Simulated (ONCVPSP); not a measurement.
**An ONCV potential for P, from input to tests**

Task: generate the file, and judge it by its errors in other configurations, its logarithmic derivatives, its ghosts and its cutoff.

The numbers are computed with ONCVPSP 4.0.1 (PBE, scalar-relativistic, spin-unpolarised reference atom).

## (1) The design

Typed settings, in words:

| Item | Value |
| --- | --- |
| element | phosphorus (P, Z = 15) |
| type | optimised norm-conserving Vanderbilt (ONCV) |
| frozen core | [He] |
| valence charge | 13 |
| reference configuration | 2s2 2p6 3s2 3p3 |
| partial waves | 2s+3s: rc 0.95 bohr, ncon 5, nbas 9, qcut 11.8 1/bohr, 2 projectors; 2p+3p: rc 0.85 bohr, ncon 3, nbas 7, qcut 20.2 1/bohr, 2 projectors; d scattering state at 0.06 Ha: rc 1.05 bohr, ncon 4, nbas 7, qcut 9.3 1/bohr, 1 projector |
| local potential | polynomial inside 0.60 bohr (lpopt 5, dvloc0 0 Ha) |
| core correction | not asked for |

## (2) Generating the potential

P.dat

```
# ATOM AND REFERENCE CONFIGURATION
# atsym  z   nc   nv     iexc    psfile
  P 15.00    1    4        4      upf
#
#   n    l    f
    1    0    2.00
    2    0    2.00
    2    1    6.00
    3    0    2.00
    3    1    3.00
#
# PSEUDOPOTENTIAL AND OPTIMIZATION
# lmax
    2
#
#   l,   rc,      ep,       ncon, nbas, qcut
    0    0.95    0.00    5    9   11.80
    1    0.85    0.00    3    7   20.20
    2    1.05    0.06    4    7    9.30
#
# LOCAL POTENTIAL
# lloc, lpopt,  rc(5),   dvloc0
    4    5    0.60    0.00
#
# VANDERBILT-KLEINMAN-BYLANDER PROJECTORs
# l, nproj, debl
    0    2    0.80
    1    2    2.60
    2    1    1.50
#
# MODEL CORE CHARGE
# icmod, fcfact, rcfact
    0    0.00    0.00
#
# LOG DERIVATIVE ANALYSIS
# epsh1, epsh2, depsh
   -8.00    5.00    0.04
#
# OUTPUT GRID
# rlmax, drl
    6.00    0.01
#
# TEST CONFIGURATIONS
# ncnf
    4
# nvcnf
#   n    l    f
    4
    2    0    2.00
    2    1    6.00
    3    0    2.00
    3    1    2.00
#
    4
    2    0    2.00
    2    1    6.00
    3    0    2.00
    3    1    1.00
#
    4
    2    0    2.00
    2    1    6.00
    3    0    2.00
    3    1    0.00
#
    4
    2    0    2.00
    2    1    6.00
    3    0    1.00
    3    1    3.00
#
```

Run with:

```bash
$ oncvpsp.x < P.dat > P.out
```

What the program wrote to P.out (without the consistency checks and plot data):

```text
ONCVPSP  (Optimized Norm-Conservinng Vanderbilt PSeudopotential)
scalar-relativistic version 4.0.1

#   n    l    f        energy (Ha)
    1    0    2.00    -7.6591891E+01
    2    0    2.00    -6.3940627E+00
    2    1    6.00    -4.5750485E+00
    3    0    2.00    -5.1336413E-01
    3    1    3.00    -2.0237180E-01

Reference configufation results
  iterations    26
  all-electron total energy (Ha)   -3.41902143D+02

Begin loop to  construct optimized pseudo wave functions
and semi-local pseudopoentials for all angular momenta

Calculating optimized projector #   1

 for l=   0

    Fraction of norm inside rc  0.954152
    Optimizing pswf for qcut=  11.80 a_B^-1,  ecut=  69.60 Ha
    Residual kinetic energy error=  1.40D-05 Ha

    Energy error per electron        Cutoff
         Ha          eV             Ha
         0.01000     0.27211       28.47
         0.00100     0.02721       35.83
         0.00010     0.00272       42.93
         0.00001     0.00027       98.84

Calculating optimized projector #   2

 for l=   0

    Fraction of norm inside rc  0.061747
    Optimizing pswf for qcut=  11.80 a_B^-1,  ecut=  69.60 Ha
    Residual kinetic energy error=  1.60D-05 Ha

    Energy error per electron        Cutoff
         Ha          eV             Ha
         0.01000     0.27211       21.67
         0.00100     0.02721       29.88
         0.00010     0.00272       53.78
         0.00001     0.00027       75.39

Calculating optimized projector #   1

 for l=   1

    Fraction of norm inside rc  0.919115
    Optimizing pswf for qcut=  20.20 a_B^-1,  ecut= 204.00 Ha
    Residual kinetic energy error=  1.58D-08 Ha

    Energy error per electron        Cutoff
         Ha          eV             Ha
         0.01000     0.27211      109.52
         0.00100     0.02721      133.27
         0.00010     0.00272      153.07
         0.00001     0.00027      169.64

Calculating optimized projector #   2

 for l=   1

    Fraction of norm inside rc  0.030699
    Optimizing pswf for qcut=  20.20 a_B^-1,  ecut= 204.00 Ha
    Residual kinetic energy error=  2.00D-09 Ha

    Energy error per electron        Cutoff
         Ha          eV             Ha
         0.01000     0.27211       82.90
         0.00100     0.02721      111.81
         0.00010     0.00272      135.36
         0.00001     0.00027      154.43

   Wellstate for l =  2  n =  3
     eigenvalue =   0.0600
     asymptotic potential =   0.5600
     half-point radius = 24.2259

Calculating optimized projector #   1

 for l=   2

    Fraction of norm inside rc  0.001650
    Optimizing pswf for qcut=   9.31 a_B^-1,  ecut=  43.29 Ha
    Residual kinetic energy error=  3.32D-06 Ha

    Energy error per electron        Cutoff
         Ha          eV             Ha
         0.01000     0.27211        2.19
         0.00100     0.02721       10.72
         0.00010     0.00272       25.23
         0.00001     0.00027       37.47

Construct Vanderbilt / Kleinmman-Bylander projectors

B matrix Hermiticity error, ll=   0
   1   2    7.8062E-04

  Orthonormal projector coefficients  1.1946E+01  1.9814E+00

B matrix Hermiticity error, ll=   1
   1   2    4.2877E-04

  Orthonormal projector coefficients -1.5844E+01 -3.5030E+00

Pseudoatom total energy -124.147551

Diagnostic tests using Vanderbilt-Kleinman-Bylander pseudopotentials
  1 or more projectors used as specified by nproj input data

   l    rcore       rmatch      e in        delta e   norm test  slope test

   0   0.9515151   0.9804051  -6.3940627   0.0000196   1.0002238   1.0002007
   0   0.9515151   0.9804051  -0.5133641   0.0000181   1.0000613   1.0000465

   1   0.8543819   0.8803228  -4.5750485  -0.0000289   1.0002004   1.0002210
   1   0.8543819   0.8803228  -0.2023718   0.0000214   1.0001069   1.0001024

   2   1.0533710   1.0853536   0.0600000   0.0000420   1.0000034   1.0000034

 Testing for bound ghosts
   n   l    E NL Schr. Eq   E Basis Diag.   E Cutoff

   1   0       -6.394043       -6.394039    386.89
   2   0       -0.513346       -0.309613    386.89

   2   1       -4.575077       -4.574972    305.88
   3   1       -0.202350        0.311035    305.88

 Testing for highly-localized positive-energy ghosts
       l    <radius>/rc     E Basis Diag.   E Cutoff

Test configuration 0

   n   l     f        eae           eps        diff
   1   0  2.0000  -76.59189075
   2   0  2.0000   -6.39406272   -6.39404310    1.96D-05
   2   1  6.0000   -4.57504848   -4.57507740   -2.89D-05
   3   0  2.0000   -0.51336413   -0.51334603    1.81D-05
   3   1  3.0000   -0.20237180   -0.20235040    2.14D-05

    Total energies and differences
      AE_ref= -3.41902143D+02  AE_tst= -3.41902143D+02  dif=  0.00D+00
      PS_ref= -1.24147551D+02  PS_tst= -1.24147551D+02  dif=  1.28D-13
      PSP excitation error= -1.28D-13

Test configuration 1

   n   l     f        eae           eps        diff
   1   0  2.0000  -76.99054902
   2   0  2.0000   -6.78485345   -6.78482542    2.80D-05
   2   1  6.0000   -4.96658816   -4.96583218    7.56D-04
   3   0  2.0000   -0.85579034   -0.85577688    1.35D-05
   3   1  2.0000   -0.52239719   -0.52233191    6.53D-05

    Total energies and differences
      AE_ref= -3.41902143D+02  AE_tst= -3.41544589D+02  dif=  3.58D-01
      PS_ref= -1.24147551D+02  PS_tst= -1.23790016D+02  dif=  3.58D-01
      PSP excitation error=  1.82D-05

Test configuration 2

   n   l     f        eae           eps        diff
   1   0  2.0000  -77.48150135
   2   0  2.0000   -7.25895834   -7.25902693   -6.86D-05
   2   1  6.0000   -5.44219278   -5.44002478    2.17D-03
   3   0  2.0000   -1.24787342   -1.24785595    1.75D-05
   3   1  1.0000   -0.89209700   -0.89191238    1.85D-04

    Total energies and differences
      AE_ref= -3.41902143D+02  AE_tst= -3.40840950D+02  dif=  1.06D+00
      PS_ref= -1.24147551D+02  PS_tst= -1.23086455D+02  dif=  1.06D+00
      PSP excitation error=  9.64D-05

Test configuration 3

   n   l     f        eae           eps        diff
   1   0  2.0000  -78.05541584
   2   0  2.0000   -7.80532563   -7.80557858   -2.53D-04
   2   1  6.0000   -5.99094681   -5.98660737    4.34D-03
   3   0  2.0000   -1.67625132   -1.67619722    5.41D-05

    Total energies and differences
      AE_ref= -3.41902143D+02  AE_tst= -3.39748055D+02  dif=  2.15D+00
      PS_ref= -1.24147551D+02  PS_tst= -1.21993803D+02  dif=  2.15D+00
      PSP excitation error=  3.39D-04

Test configuration 4

   n   l     f        eae           eps        diff
   1   0  2.0000  -77.04632613
   2   0  2.0000   -6.83943225   -6.84061877   -1.19D-03
   2   1  6.0000   -5.02065518   -5.02200641   -1.35D-03
   3   0  1.0000   -0.88118621   -0.88120063   -1.44D-05
   3   1  3.0000   -0.54429044   -0.54429509   -4.65D-06

    Total energies and differences
      AE_ref= -3.41902143D+02  AE_tst= -3.41209421D+02  dif=  6.93D-01
      PS_ref= -1.24147551D+02  PS_tst= -1.23454810D+02  dif=  6.93D-01
      PSP excitation error= -1.97D-05
```

Run time: 3.4 s. Hardware: 1 thread of Intel Xeon 6975P-C, shared host.

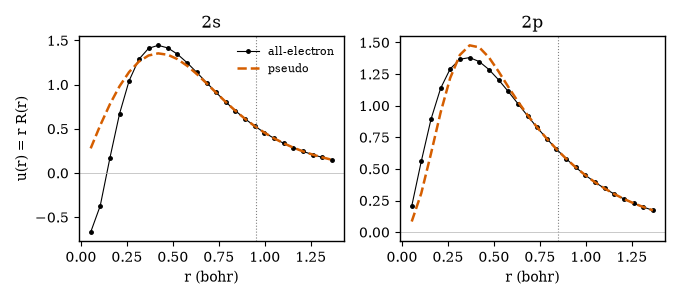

All-electron and pseudo partial waves (2s, 2p), with the matching radii dotted. The curves join 26 sampled radii.

## (3) The configuration tests of the same run

The tests as a table, with energies relative to 2s2 2p6 3s2 3p3.

```csv
valence configuration,charge,ΔE all-electron (eV),error AE − PS (meV)
2s2 2p6 3s2 3p2,+1,9.730,+0.5
2s2 2p6 3s2 3p1,+2,28.877,+2.6
2s2 2p6 3s2 3p0,+3,58.616,+9.2
2s2 2p6 3s1 3p3,+1,18.850,-0.5
```

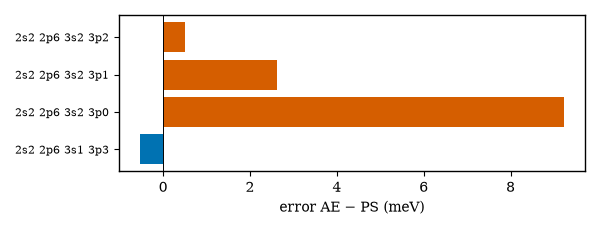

Error of the potential in each test configuration.

## (4) Scattering by logarithmic derivatives

Taken from the files of the generation run. The phase is arctan(r·R′/R) of the radial function R, unwrapped, with energies in Ha. A pole is an energy at which the radial function vanishes at the test radius. The pseudo phase is shifted by a multiple of π to meet the all-electron one at the reference energy. Levels narrower than the energy grid can be missing from the poles. The last column is the largest difference on the grid between −0.5 and +0.5 Ha.

| channel | radius (bohr) | reference (Ha) | poles AE | poles PS | window around the reference with phases within 0.05 rad (Ha) | largest difference near zero (rad) |
| --- | --- | --- | --- | --- | --- | --- |
| s | 0.96 | -0.51 | -5.55 | -5.55 | the whole range | 0.000 |
| p | 0.86 | -0.20 | -3.36 | -3.36 | the whole range | 0.000 |
| d | 1.07 | 0.06 | none | none | the whole range | 0.000 |

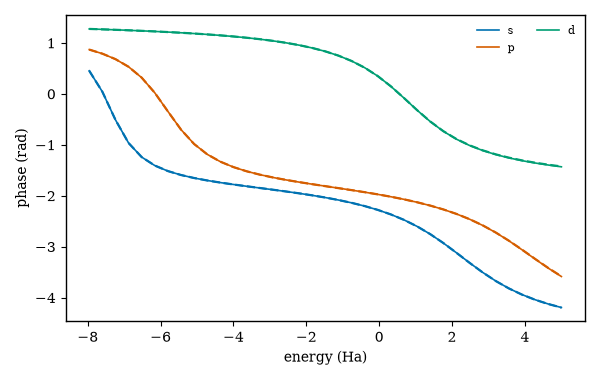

All-electron (solid) and pseudo (dashed) phases against energy.

## (5) Plane-wave cutoff and ghosts

From the same output: the cutoffs (Ha) at which the residual kinetic energy of the hardest occupied pseudo-wave falls to 1 and 0.1 mHa per electron are 133 Ha and 153 Ha.

The program's own ghost test: no bound ghost flagged; no localised positive-energy state flagged.

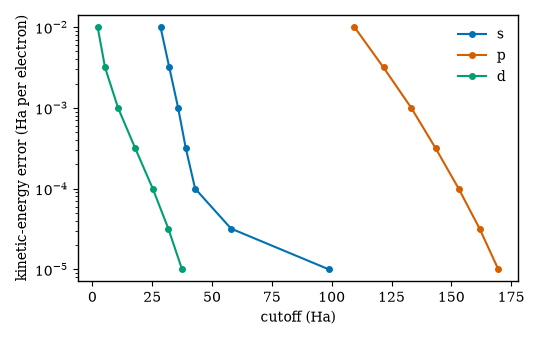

Convergence profile of the first projector's wave in each channel.

## (6) Results

| quantity | value |
| --- | --- |
| cutoffs for 1 and 0.1 mHa per electron, occupied waves | 133 Ha and 153 Ha |
| bound ghosts | none found |
| GHOST(+) flags | none at low energy |
| largest test error (AE − PS) | +9.2 meV, for 2s2 2p6 3s2 3p0 |
| largest phase difference near zero energy, channels read | 0.000 rad |

**Reading.** By total energies transferability is good: the largest error is 9.2 meV on 58.6 eV, for 2s2 2p6 3s2 3p0. It counts as very hard, with 133 Ha needed at the looser tolerance. At the looser tolerance the 2p wave is the slowest; 3p needs 112 Ha. It is free of bound ghosts as far as tested. Near zero energy the phases of the channels with partial waves agree within 0.001 rad.
